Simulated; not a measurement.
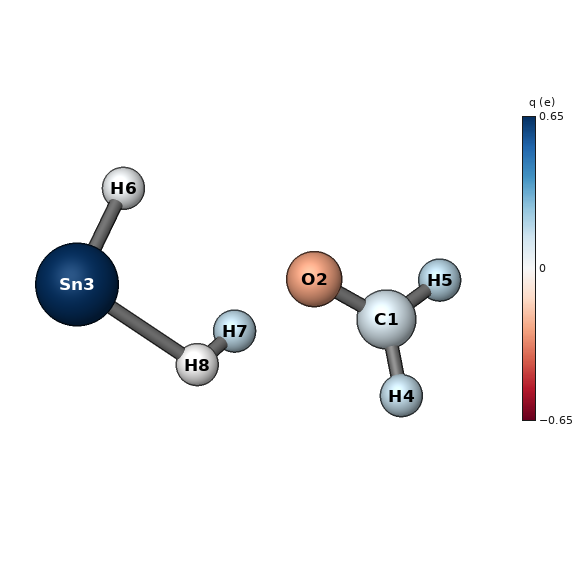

Atoms are coloured by their Mulliken charges. State: charge +1, singlet. Computed geometry: PBE0-D4/def2-TZVP optimisation. No frequency run is at hand to confirm it as a minimum. Method: RKS PBE0-D4/def2-TZVP, core potentials on Sn.

Which atom carries the highest charge (most positive or least negative)?

Sn3 (0.65 e).

And the lowest?

O2 (−0.26 e).

Give the Mulliken charges atom by atom.

```
atom  value (e)
  C1       0.10
  O2      −0.26
 Sn3       0.65
  H4       0.15
  H5       0.18
  H6       0.02
  H7       0.17
  H8       0.00
```

Mulliken values depend strongly on the basis set and can even reverse the polarity of a bond.

Timing: the PBE0-D4/def2-TZVP run behind this (8 atoms in its input) needed 58 s of wall time on 2 threads of Arm Neoverse V1. The host was shared, so the time is rough. The program was a development build.
